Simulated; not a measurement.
# InGa15As16: band edges up the ladder, part 2 of 4

Aim: the gap, band edges and levels at named points of InGa15As16.

DFT PBEsol, scalar-relativistic, plane waves, PAW. Earlier steps stand in the parts before.

## 3. Coarse relaxation

Input file input.yaml:

```yaml
crystal:
  lattice:
    - [5.67759375, -5.67759375, -5.67759375]
    - [-5.67759375, -5.67759375, 5.67759375]
    - [-5.67759375, 5.67759375, -5.67759375]
  atoms:
    - { symbol: In, position: [0.75, 0.0, 0.25] }
    - { symbol: Ga, position: [0.75, 0.25, 0.0] }
    - { symbol: Ga, position: [0.75, 0.5, 0.75] }
    - { symbol: Ga, position: [0.5, 0.0, 0.5] }
    - { symbol: Ga, position: [0.75, 0.75, 0.5] }
    - { symbol: Ga, position: [0.5, 0.25, 0.25] }
    - { symbol: Ga, position: [0.5, 0.5, 0.0] }
    - { symbol: Ga, position: [0.25, 0.0, 0.75] }
    - { symbol: Ga, position: [0.5, 0.75, 0.75] }
    - { symbol: Ga, position: [0.25, 0.25, 0.5] }
    - { symbol: Ga, position: [0.25, 0.5, 0.25] }
    - { symbol: Ga, position: [0.0, 0.0, 0.0] }
    - { symbol: Ga, position: [0.25, 0.75, 0.0] }
    - { symbol: Ga, position: [0.0, 0.25, 0.75] }
    - { symbol: Ga, position: [0.0, 0.5, 0.5] }
    - { symbol: Ga, position: [0.0, 0.75, 0.25] }
    - { symbol: As, position: [0.5, 0.75, 0.0] }
    - { symbol: As, position: [0.5, 0.0, 0.75] }
    - { symbol: As, position: [0.5, 0.25, 0.5] }
    - { symbol: As, position: [0.25, 0.75, 0.25] }
    - { symbol: As, position: [0.5, 0.5, 0.25] }
    - { symbol: As, position: [0.25, 0.0, 0.0] }
    - { symbol: As, position: [0.25, 0.25, 0.75] }
    - { symbol: As, position: [0.0, 0.75, 0.5] }
    - { symbol: As, position: [0.25, 0.5, 0.5] }
    - { symbol: As, position: [0.0, 0.0, 0.25] }
    - { symbol: As, position: [0.0, 0.25, 0.0] }
    - { symbol: As, position: [0.75, 0.75, 0.75] }
    - { symbol: As, position: [0.0, 0.5, 0.75] }
    - { symbol: As, position: [0.75, 0.0, 0.5] }
    - { symbol: As, position: [0.75, 0.25, 0.25] }
    - { symbol: As, position: [0.75, 0.5, 0.0] }
basis:
  ecutwfc: 420
kpoints:
  mp_grid: { grid: [4, 4, 4] }
hamiltonian:
  xc: pbesol
scf:
  occupations: { method: gaussian, width: 0.1 }
output:
  forces: true
  stress: true
  eigenvalues: true
relax:
  adjacent_minimum: "off"
  f_tol: 0.05
  max_steps: 80
  cell: { stress_tol: 0.5 }
```

On the command line:

```
dft run input.yaml --threads 8 --pin off --max-ram 22528MiB --backend cpu --events-out ev --progress --plain --runs-dir out
```

Standard output:

```text
Warning: RAYON_NUM_THREADS=8 ignored (pool sized by the plan → 8); use --threads N
Engine: dft, x86_64-unknown-linux-gnu
Pseudopotentials: kind: paw
Pseudopotential: In, paw, valence charge 13, recommended cutoff 420 eV (normal), In.paw
Pseudopotential: Ga, paw, valence charge 13, recommended cutoff 420 eV (normal), Ga.paw
Pseudopotential: As, paw, valence charge 15, recommended cutoff 420 eV (normal), As.paw
Functional definition: PBEsol
  exchange = pbesol_x
  correlation = pbesol_c
Crystal: 32 atoms, lattice volume = 732.071 Å³
Basis set: ecut = 420 eV, 14363 PW (Γ), exchange–correlation on 144×144×144 points (8 copies of the dense FFT grid, shifted against one another)
Bands: 269, of which v1, the nominal top of the filled ones, is band 224 counted from 1 (223 counted from 0)
Symmetry: 24 space group operations
Space group: I-43m (ITA 217), of the structure as read, at distance tolerance 9.0e-5 Å
k-points: 8 of 64 (time reversal used)
Non-local potential: In, projectors of the file, l = 0: 2, l = 1: 2, l = 2: 2, l = 3: 2
Non-local potential: Ga, projectors of the file, l = 0: 2, l = 1: 2, l = 2: 3, l = 3: 1
Non-local potential: As, projectors of the file, l = 0: 2, l = 1: 2, l = 2: 3, l = 3: 1
PAW form: soft (Blöchl's): semilocal exchange-correlation on the pseudo side does not see the compensation charge
PAW frozen core: In, regenerated for the run's functional, and the local potential with it (the file was generated under x = pbe(κ = 0.804, μ = 0.2195149727645171), c = pbe(β = 0.06672455060314922))
PAW frozen core: Ga, regenerated for the run's functional, and the local potential with it (the file was generated under x = pbe(κ = 0.804, μ = 0.2195149727645171), c = pbe(β = 0.06672455060314922))
PAW frozen core: As, regenerated for the run's functional, and the local potential with it (the file was generated under x = pbe(κ = 0.804, μ = 0.2195149727645171), c = pbe(β = 0.06672455060314922))
PAW one-centre angular grid: In, 590 points (default); XC on 64 Gauss nodes
PAW one-centre angular grid: Ga, 590 points (default); XC on 64 Gauss nodes
PAW one-centre angular grid: As, 590 points (default); XC on 64 Gauss nodes
Initial density: superposition of atomic densities (neutral atoms: chi_scale 0, normalization atom), corrected by the library's trained network
Initial wavefunctions: pseudopotential atomic-orbital guess
Functional: x = pbesol(κ = 0.804, μ = 0.12345679012345678), c = pbesol(β = 0.046)
SCF iter   1: F=—  HF=-138691.264104 eV  |F-HF|=—  |Δ(HF+E_count)|=         —  Δρ=3.45e-3  dr2=1.39e-1  ethr=1.77e-3  ⟨swp⟩=5.6  Hψ=7509  notcnv=0  defer=13
preconditioner: auto → Resta (q_TF=auto, 2.514 Å⁻¹)  ε∞=3.6  [insulator: Δε(μ)=0.357 eV  Ē_g=14.343 eV  σ=0.100 eV  W_gap=0.99  n_scr=200 (ndim 8)  ℏωp=23.3 eV  f_vac=0.092  D(μ)=0.03/eV (n_scr^D=0)  ε∞_Penn≈3.6]
SCF iter   2: F=—  HF=-138691.208053 eV  |F-HF|=—  |Δ(HF+E_count)|=   5.61e-2  Δρ=1.79e-3  dr2=3.52e-2  ethr=3.09e-5  ⟨swp⟩=2.8  Hψ=3935  notcnv=0  defer=25
SCF iter   3: F=—  HF=-138691.203444 eV  |F-HF|=—  |Δ(HF+E_count)|=   4.61e-3  Δρ=5.95e-4  dr2=4.10e-3  ethr=7.86e-6  ⟨swp⟩=2.0  Hψ=2956  notcnv=0  defer=25
SCF iter   4: F=—  HF=-138691.203551 eV  |F-HF|=—  |Δ(HF+E_count)|=   1.08e-4  Δρ=2.61e-4  dr2=8.19e-4  ethr=9.16e-7  ⟨swp⟩=2.0  Hψ=2991  notcnv=0  defer=25
SCF iter   5: F=—  HF=-138691.203572 eV  |F-HF|=—  |Δ(HF+E_count)|=   2.02e-5  Δρ=1.37e-4  dr2=1.30e-4  ethr=1.83e-7  ⟨swp⟩=2.0  Hψ=2991  notcnv=0  defer=25
SCF iter   6: F=—  HF=-138691.203711 eV  |F-HF|=—  |Δ(HF+E_count)|=   1.39e-4  Δρ=2.60e-5  dr2=4.18e-6  ethr=2.90e-8  ⟨swp⟩=2.0  Hψ=2991  notcnv=0  defer=25
SCF iter   7: F=—  HF=-138691.203918 eV  |F-HF|=—  |Δ(HF+E_count)|=   2.07e-4  Δρ=7.61e-6  dr2=3.30e-7  ethr=9.34e-10  ⟨swp⟩=2.0  Hψ=3632  notcnv=0  defer=25
SCF iter   8: F=-138691.203918 eV  HF=-138691.203918 eV  |F-HF|=7.25e-9  |Δ(HF+E_count)|=   4.73e-7  Δρ=1.59e-6  dr2=2.53e-8  ethr=2.23e-11  ⟨swp⟩=9.9  Hψ=10951  notcnv=0
SCF 1 converged in 8 iterations: F = -138691.203918 eV  dr2 = 2.53e-8
relax step   1: F+E_penalty+E_count = -138691.20391843 eV  Δ(F+E_penalty+E_count) = +0.000e0 eV  max|allowed force component| = 9.108e-1 eV/Å  Δτ_max = 0.0000 Å  P = +0.551 GPa  Ω = 732.071 Å³  (8 SCF iters, dr2 threshold 1.00e-7 eV, accepted)
[... 13 lines left out ...]
relax step   2: F+E_penalty+E_count = -138691.57614337 eV  Δ(F+E_penalty+E_count) = -3.722e-1 eV  max|allowed force component| = 1.611e-1 eV/Å  Δτ_max = 0.1642 Å  P = -0.245 GPa  Ω = 737.630 Å³  energy of the carried Pulay correction = -1.052e-3 eV  (7 SCF iters, dr2 threshold 3.20e-6 eV, accepted)
[... 9 lines left out ...]
relax step   3: F+E_penalty+E_count = -138691.59943152 eV  Δ(F+E_penalty+E_count) = -2.329e-2 eV  max|allowed force component| = 3.325e-2 eV/Å  Δτ_max = 0.0255 Å  P = -0.059 GPa  Ω = 735.762 Å³  energy of the carried Pulay correction = -6.991e-4 eV  (5 SCF iters, dr2 threshold 1.62e-6 eV, accepted)
[... 8 lines left out ...]
relax step   4: F+E_penalty+E_count = -138691.60021960 eV  Δ(F+E_penalty+E_count) = -7.881e-4 eV  max|allowed force component| = 3.326e-2 eV/Å  Δτ_max = 0.0000 Å  P = -0.059 GPa  Ω = 735.762 Å³  stress off target by 5.88e-2 GPa  SCF on the basis re-selected at this cell (its energy is not comparable with the rows above)  (4 SCF iters)
basis re-selected at this cell: Δ(F+E_penalty+E_count) = -7.881e-4 eV, ΔP = -0.000 GPa vs the last step (what re-selecting the basis moved, of the pressure what is left beyond the Pulay correction that the steps carried, after the strain that the cell walked since its last selection, with what the two solves' SCF thresholds leave and, on support functions, any second-order correction that the steps lacked; it is no measure of the basis error at this ecutwfc). This SCF's stress stands 5.88e-2 GPa from its target on what of the cell is left free (relax.cell.stress_tol is 5.00e-1 GPa) and its largest allowed force component is 3.33e-2 eV/Å (relax.f_tol is 5.00e-2 eV/Å): within both
SCF converged after 4 iterations
Free energy (F): -138691.600220 eV
Harris-Foulkes:  -138691.600219 eV  (|F-HF|=2.16e-7)
Internal energy: -138691.600003 eV  (E = F + TS)
E sigma→0 (E₀):  -138691.600111 eV
Entropy (-TS):   -0.000217 eV (-0.007 meV/atom)
Fermi energy:    8.156864 eV
--- Per-component energies (eV) ---
  E_band       = -5080.800390
  E_kinetic    = 3636.347775
  E_local      = -62260.365955  (includes V_loc(G=0)·N_el)
  E_nonlocal   = -3934.312578
  E_hartree    = 31249.177098
  E_xc         = -2499.860880
  E_vxc        = -2239.398587  (∫ρ·V_xc dr)
  E_paw        = -62018.727342  (= ΣΔE_a)
  E_vpaw       = -2781.419587  (= ΣTr[D̂ρ^β])
  E_aug_tail   = -0.001597  (compensation charges beyond the density's cutoff)
  E_ewald      = -42892.499953
  E_core_change = 28.643429  (= ΣΔE_core)
  E_smearing   = -0.000217  (= −TS)
  E_closure    = 0.000000  (closes the sum)
  Σ components = -138691.600220   (vs F -138691.600220, Δ=0.00e0)
--- Forces (eV/Å), atoms counted from 1 ---
  atom   1  In    -0.00000000     0.00000000     0.00000000
  atom   2  Ga    -0.00770961     0.00490347    -0.00490347
  atom   3  Ga    -0.00000000     0.00000000    -0.00000000
  atom   4  Ga     0.00490347    -0.00490347    -0.00770961
  atom   5  Ga    -0.00770961    -0.00490347     0.00490347
  atom   6  Ga     0.00490347    -0.00770961    -0.00490347
  atom   7  Ga    -0.00490347    -0.00490347     0.00770961
  atom   8  Ga    -0.00000000     0.00000000    -0.00000000
  atom   9  Ga    -0.00490347     0.00770961    -0.00490347
  atom  10  Ga     0.00770961     0.00490347     0.00490347
  atom  11  Ga    -0.00000000     0.00000000    -0.00000000
  atom  12  Ga    -0.00490347     0.00490347    -0.00770961
  atom  13  Ga     0.00770961    -0.00490347    -0.00490347
  atom  14  Ga     0.00490347     0.00770961     0.00490347
  atom  15  Ga     0.00490347     0.00490347     0.00770961
  atom  16  Ga    -0.00490347    -0.00770961     0.00490347
  atom  17  As    -0.03325863    -0.03325863    -0.03325863
  atom  18  As    -0.00442654     0.00442654     0.00794790
  atom  19  As    -0.00794790    -0.00442654    -0.00442654
  atom  20  As     0.00442654     0.00794790    -0.00442654
  atom  21  As    -0.00442654     0.00794790     0.00442654
  atom  22  As     0.00442654    -0.00442654     0.00794790
  atom  23  As     0.00442654     0.00442654    -0.00794790
  atom  24  As    -0.00442654    -0.00442654    -0.00794790
  atom  25  As     0.00442654    -0.00794790     0.00442654
  atom  26  As    -0.03325863     0.03325863     0.03325863
  atom  27  As    -0.00442654    -0.00794790    -0.00442654
  atom  28  As     0.00794790     0.00442654    -0.00442654
  atom  29  As    -0.00794790     0.00442654     0.00442654
  atom  30  As     0.03325863    -0.03325863     0.03325863
  atom  31  As     0.03325863     0.03325863    -0.03325863
  atom  32  As     0.00794790    -0.00442654     0.00442654
  max |Σ_I F_I| component: 2.69e-16 eV/Å
--- Stress (GPa, compression-positive) ---
       -0.058828       0.000000       0.000000
       -0.000000      -0.058828      -0.000000
        0.000000      -0.000000      -0.058828
  P = ⅓ Tr σ = -0.0588 GPa (-0.588 kbar)
--- Band table (eV; the first three rows and the last of 8) ---
  k-point 0: bands = ["-27.2061", "-27.2061", "-27.2056", "-27.2056", "-27.2056", "-27.2054", "-27.2054", "-27.2054", "-27.2052", "-27.2050", "-27.2050", "-27.2050", "-27.2049", "-27.2044", "-27.2044", "-27.2044", "-27.2044", "-27.2044", "-27.2041", "-27.2041", "-27.2041", "-27.2039", "-27.2039", "-27.2039", "-27.2030", "-27.2030", "-27.2030", "-27.2028", "-27.2028", "-27.2028", "-27.2024", "-27.2024", "-27.2024", "-27.2023", "-27.2023", "-27.2023", "-27.1950", "-27.1950", "-27.1950", "-27.1948", "-27.1948", "-27.1948", "-27.1946", "-27.1946", "-27.1946", "-27.1945", "-27.1945", "-27.1945", "-27.1944", "-27.1944", "-27.1944", "-27.1944", "-27.1944", "-27.1944", "-27.1944", "-27.1944", "-27.1944", "-27.1940", "-27.1940", "-27.1940", "-27.1238", "-27.1238", "-27.1237", "-27.1237", "-27.1237", "-27.1236", "-27.1236", "-27.1236", "-27.1213", "-27.1210", "-27.1210", "-27.1210", "-27.1131", "-27.1131", "-27.1131", "-27.1131", "-27.1131", "-27.1129", "-27.1129", "-27.1129", "-6.9112", "-6.9112", "-6.9112", "-6.8867", "-6.8827", "-6.8827", "-6.8799", "-6.8799", "-6.8799", "-6.8782", "-6.8782", "-6.8782", "-6.8651", "-6.8651", "-6.8651", "-6.8032", "-6.8032", "-6.8032", "-6.7876", "-6.7876", "-6.7868", "-6.7868", "-6.7868", "-6.7862", "-6.7862", "-6.7862", "-6.7844", "-6.7844", "-6.7844", "-6.7842", "-6.7837", "-6.7824", "-6.7824", "-6.7721", "-6.7721", "-6.7721", "-6.7691", "-6.7691", "-6.7691", "-6.7610", "-6.7610", "-6.7610", "-6.7557", "-6.7539", "-6.7539", "-6.7539", "-6.7517", "-6.7517", "-6.7359", "-6.7359", "-6.7359", "-6.7348", "-6.7348", "-6.7348", "-6.7344", "-6.7344", "-6.7344", "-6.7319", "-6.7319", "-6.7319", "-6.7310", "-6.7310", "-6.7310", "-6.7295", "-6.7295", "-6.7295", "-6.7269", "-6.7269", "-6.7223", "-6.7141", "-6.7119", "-6.7119", "-6.7080", "-6.7063", "-6.7063", "-6.3559", "-6.3559", "-6.3559", "-6.2198", "-6.2198", "-4.6963", "-3.1254", "-3.1254", "-3.1055", "-3.1055", "-3.1055", "-3.1045", "-3.1045", "-3.1045", "-3.0511", "-3.0511", "-3.0511", "-2.8555", "-2.2295", "-2.2295", "-2.2295", "1.1599", "1.1599", "1.3019", "2.2704", "2.2704", "2.2704", "2.3141", "2.3141", "2.3141", "2.3151", "2.3151", "2.4150", "2.4150", "2.4150", "2.7504", "4.5868", "4.5868", "4.5868", "4.5893", "4.5893", "4.5893", "4.5955", "4.5955", "4.6937", "4.7219", "4.7219", "4.7219", "5.3036", "5.3036", "5.3036", "5.3428", "5.3428", "5.3428", "6.6793", "6.6793", "6.6793", "6.6979", "6.7496", "6.7496", "6.7496", "6.7987", "6.7987", "6.8775", "6.8775", "6.8775", "7.9738", "7.9738", "7.9738", "8.3055", "9.3329", "9.3329", "9.3329", "9.5233", "9.6001", "9.6001", "10.5309", "10.5309", "10.5309", "10.5618", "10.5618", "10.5618", "10.6757", "10.6757", "10.7050", "10.7050", "10.7050", "10.7833", "11.6876", "11.6876", "11.6876", "13.2640", "13.2640", "13.2640", "13.3666", "13.3666", "13.4366", "13.4366", "13.4366", "13.4378", "13.4860", "13.4860", "13.4860", "13.5053", "13.5053", "13.5053", "13.5408", "13.5408", "13.5560", "13.5805", "13.5805", "13.5805", "13.6201", "13.6201"]
[... 3 lines left out ...]
--- Relaxed structure (3 steps of the walk, 3 accepted, 1 SCFs on fresh bases) ---
  F+E_penalty+E_count = -138691.60021960 eV   max|allowed force component| = 3.326e-2 eV/Å   (the final SCF, on the basis selected at the relaxed cell)
  cell:  # Å, volume = 735.7624 Å³
    - [5.687121939634715, -5.687121939634715, -5.687121939634715]
    - [-5.687121939634715, -5.687121939634715, 5.687121939634715]
    - [-5.687121939634715, 5.687121939634715, -5.687121939634715]
  atoms:
    - { symbol: In, position: [0.75, 0.0, 0.25] }
    - { symbol: Ga, position: [0.75, 0.25239547996581957, -0.0019227828548663284] }
    - { symbol: Ga, position: [0.75, 0.5, 0.75] }
    - { symbol: Ga, position: [0.49807721714513375, -8.673617379884035e-19, 0.5023954799658197] }
    - { symbol: Ga, position: [0.75, 0.7480772171451338, 0.5023954799658196] }
    - { symbol: Ga, position: [0.49807721714513364, 0.25239547996581957, 0.25] }
    - { symbol: Ga, position: [0.4976045200341805, 0.49568173717931413, -0.0023954799658195847] }
    - { symbol: Ga, position: [0.25, 0.0, 0.75] }
    - { symbol: Ga, position: [0.49760452003418043, 0.7476045200341804, 0.7456817371793141] }
    - { symbol: Ga, position: [0.2543182628206859, 0.2519227828548663, 0.5019227828548664] }
    - { symbol: Ga, position: [0.25, 0.5, 0.25] }
    - { symbol: Ga, position: [0.0023954799658195847, 0.0, -0.001922782854866335] }
    - { symbol: Ga, position: [0.24568173717931413, 0.7476045200341804, -0.002395479965819597] }
    - { symbol: Ga, position: [0.0019227828548663561, 0.25192278285486636, 0.7543182628206859] }
    - { symbol: Ga, position: [0.0019227828548663353, 0.5043182628206859, 0.5019227828548664] }
    - { symbol: Ga, position: [0.002395479965819569, 0.7480772171451338, 0.25000000000000006] }
    - { symbol: As, position: [0.4858887408102155, 0.7358887408102155, -0.01411125918978455] }
    - { symbol: As, position: [0.499258377440653, 0.0, 0.7514935389033119] }
    - { symbol: As, position: [0.5022351614626589, 0.2507416225593471, 0.5007416225593471] }
    - { symbol: As, position: [0.25149353890331183, 0.7492583774406529, 0.25] }
    - { symbol: As, position: [0.49925837744065293, 0.5014935389033118, 0.25] }
    - { symbol: As, position: [0.2514935389033118, 0.0, -0.0007416225593471215] }
    - { symbol: As, position: [0.24850646109668817, 0.24776483853734116, 0.7485064610966883] }
    - { symbol: As, position: [0.0007416225593471215, 0.7522351614626588, 0.5007416225593471] }
    - { symbol: As, position: [0.24850646109668825, 0.4985064610966883, 0.4977648385373412] }
    - { symbol: As, position: [0.01411125918978455, 0.0, 0.25] }
    - { symbol: As, position: [0.0007416225593470938, 0.2507416225593471, 0.002235161462658869] }
    - { symbol: As, position: [0.75, 0.7492583774406529, 0.7514935389033118] }
    - { symbol: As, position: [-0.002235161462658869, 0.4985064610966882, 0.7485064610966883] }
    - { symbol: As, position: [0.75, 2.7755575615628914e-17, 0.5141112591897845] }
    - { symbol: As, position: [0.75, 0.26411125918978456, 0.24999999999999994] }
    - { symbol: As, position: [0.75, 0.5014935389033117, -0.0007416225593470938] }
```

Wall time 35 s (8 threads of AMD EPYC 9R45 (Zen 5), shared host); peak memory 5.9 GiB.

Step by step:

| step | E - E(step 1) (eV/cell) | largest force component (eV/Å) | pressure (GPa) | volume (Å³) |
| --- | --- | --- | --- | --- |
| 1 | 0.0000 | 0.9108 | 0.55 | 732.07 |
| 2 | -0.3722 | 0.1611 | -0.24 | 737.63 |
| 3 | -0.3955 | 0.0332 | -0.06 | 735.76 |
| 4 | -0.3963 | 0.0333 | -0.06 | 735.76 |

Step 1 is the start. Step 4 repeats the geometry before it on a plane-wave basis chosen anew for that cell, so its energy need not be comparable with the rows above.

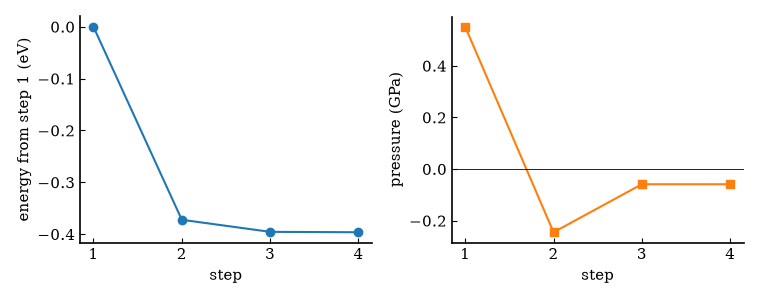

Energy and pressure along the relaxation.

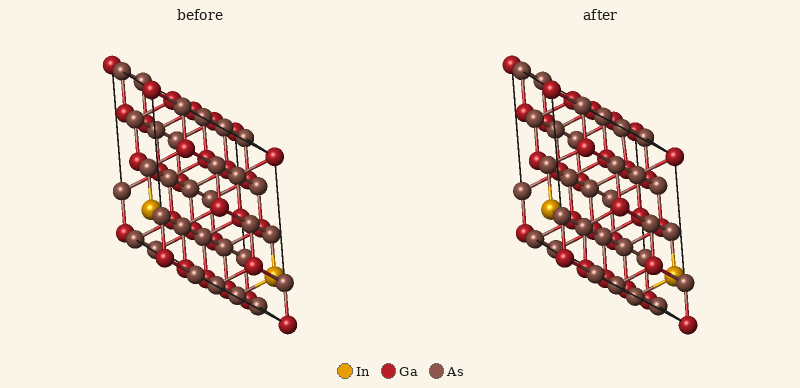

Before and after, at one scale.

|  | before | after | change |
| --- | --- | --- | --- |
| a (Å) | 9.834 | 9.850 | +0.2 % |
| b (Å) | 9.834 | 9.850 | +0.2 % |
| c (Å) | 9.834 | 9.850 | +0.2 % |
| volume (Å³/atom) | 22.88 | 22.99 | +0.5 % |
| shortest distance (Å) | 2.458 | 2.445 | -0.5 % |
| space group (0.01 Å) | I-43m | I-43m | same |

Forces and stress were held to the start's 24 operations: a distortion of lower symmetry was not tested.

(Continued in part 3 of 4.)
